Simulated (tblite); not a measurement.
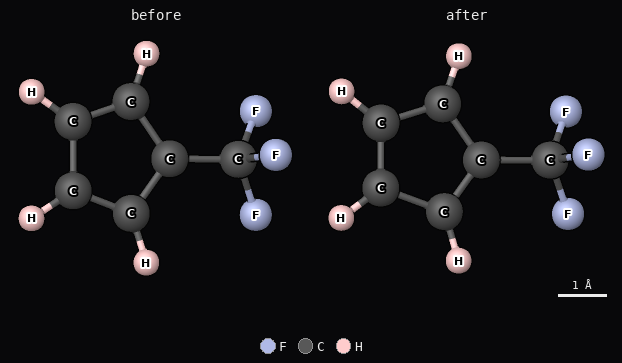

The structure of C6H4F3 (multiplicity 2) before (left) and after (right) a relaxation, at one scale.

A ball-and-stick model, seen at a tilt.

All numbers below come from tblite, GFN2-xTB geometry optimisation, gas phase. 

### Describe what moved and what it gained.

After 28 geometry steps the energy has fallen by 0.181 eV. The atom that moves furthest after the best rigid fit is a C atom (0.093 Å). By element the largest moves are C 0.093 Å, H 0.060 Å, F 0.048 Å. Near-neighbour distances that change, for instance: C–C 1.340 → 1.457 Å, C–C 1.462 → 1.372 Å, C–C 1.437 → 1.365 Å, C–C 1.337 → 1.404 Å. Bond angles that change, for instance: C–C–H 123.4° → 127.4°, C–C–H 127.0° → 124.2°, C–C–H 124.1° → 126.8°.

The GFN2-xTB geometry optimisation behind this (13 atoms in its input) took 0.18 s of wall time on one thread of AMD EPYC 7B13, with a peak memory of 0.18 GiB. The host was shared with other jobs.
